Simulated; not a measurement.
Redistribution: C2H3IO + CH2F2O → C2H4O2 + CHF2I

Gas-phase species: C2H3IO (acetyl iodide) `CC(=O)I`, singlet; CH2F2O `OC(F)F`, singlet; C2H4O2 (acetic acid) `CC(=O)O`, singlet; CHF2I `FC(F)I`, singlet. The partners trade I for OH; both sit on C, so the bond types are kept.

Shapes, held fixed at every level: PBE0-D4/def2-TZVP. Flexible molecules stand in one conformer, not always the lowest. Programs: an electronic-structure code. The zero-point and thermal change to 298 K, harmonic and unscaled (PBE0-D4/def2-TZVP), is +0.7 kJ/mol.

```json
{"level": "HF/def2-SVP", "kind": "Hartree–Fock", "ΔH(298 K) (kJ/mol)": "+11.7", "less CCSD(T)/def2-TZVPP": "-0.6"}
{"level": "BHLYP-D4/def2-TZVPP", "kind": "global hybrid", "ΔH(298 K) (kJ/mol)": "+8.0", "less CCSD(T)/def2-TZVPP": "-4.3"}
{"level": "PBE0-D4/def2-TZVPP", "kind": "global hybrid", "ΔH(298 K) (kJ/mol)": "+8.2", "less CCSD(T)/def2-TZVPP": "-4.1"}
{"level": "r2SCAN0-D4/def2-TZVPP", "kind": "global hybrid", "ΔH(298 K) (kJ/mol)": "+9.7", "less CCSD(T)/def2-TZVPP": "-2.6"}
{"level": "wB97M-V/def2-TZVPP", "kind": "range-separated hybrid", "ΔH(298 K) (kJ/mol)": "+4.5", "less CCSD(T)/def2-TZVPP": "-7.8"}
{"level": "B2PLYP/def2-TZVPP", "kind": "double hybrid", "ΔH(298 K) (kJ/mol)": "+11.8", "less CCSD(T)/def2-TZVPP": "-0.5"}
{"level": "CCSD(T)/def2-TZVPP", "kind": "coupled cluster or CI", "ΔH(298 K) (kJ/mol)": "+12.3", "less CCSD(T)/def2-TZVPP": "0.0"}
```

The highest level, CCSD(T)/def2-TZVPP, gives ΔH(298 K) = +12.3 kJ/mol; the levels span +4.5 to +12.3. The column of differences is taken from that level and isn't an error. No measured value is set beside it here. For atoms past krypton def2 sets carry core potentials with scalar relativity. Outer-core shells of I are correlated, in sets that cover them unevenly.

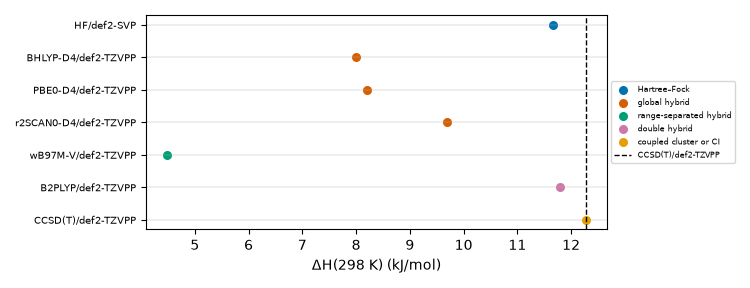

The values of the table, level by level.

Run times: 32 timed runs behind this (inputs of 5 to 8 atoms) took 1.1 to 68 s of wall time each (median 2.9 s), on 2 to 4 threads of Arm Neoverse V1 (where recorded). Among them: BHLYP-D4/def2-TZVPP single point (4 runs), 1.1 to 2.2 s each; CCSD(T)/def2-SVP single point (4 runs), 1.3 to 3 s each; wB97M-V/def2-TZVPP single point (4 runs), 3.6 to 7 s each; PBE0-D4/def2-TZVP vibrational analysis (4 runs), 39 to 61 s each. This isn't a like-for-like benchmark. Some hosts were shared with other jobs. The program was a development build.
